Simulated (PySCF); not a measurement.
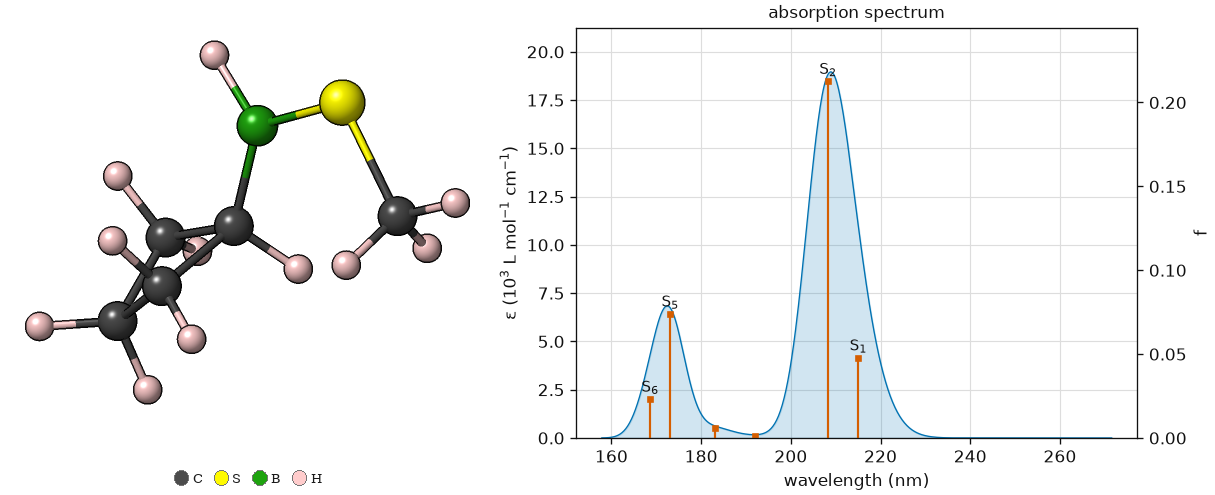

Computed absorption of C₅H₁₁BS, SMILES CSBC1CCC1. Vertical TDDFT excitations, CAM-B3LYP/def2-SVPD (IEF-PCM chloroform) in PySCF 2.14.0, at a PBE0-D3(BJ)/def2-SVP geometry (no frequency check). The lowest 6 singlet states are shown; each is broadened by a Gaussian of 1/e half-width 0.20 eV. Sticks give oscillator strengths (right axis).

### Where is the maximum of the broadened curve, and how high is it?

At about 5.9 eV (209 nm), with ε near 19000 L mol⁻¹ cm⁻¹.

### Where is the lowest singlet, and is it bright?

S1 lies at 5.77 eV (215 nm) with f = 0.048, mainly HOMO−1 → LUMO (67 %); it is weak.

### List the transitions behind the spectrum.

| state | E (eV) | λ (nm) | f | main character |
| --- | --- | --- | --- | --- |
| S1 | 5.77 | 215 | 0.048 | HOMO−1 → LUMO (67 %) |
| S2 | 5.95 | 208 | 0.213 | HOMO → LUMO (68 %) |
| S3 | 6.46 | 192 | 0.001 | HOMO−2 → LUMO (64 %) |
| S4 | 6.77 | 183 | 0.006 | HOMO → LUMO+1 (60 %) |
| S5 | 7.16 | 173 | 0.074 | HOMO → LUMO+2 (56 %) |
| S6 | 7.35 | 169 | 0.023 | HOMO−3 → LUMO (88 %) |

Known limits of this run: one conformer of a flexible molecule; core orbitals are frozen in the response.

The TDDFT CAM-B3LYP/def2-SVPD run behind this (18 atoms in its input) took 46 s (wall time) on one thread of Arm Neoverse V1, with a peak memory of 1.2 GiB. The host was shared, so the time is rough.
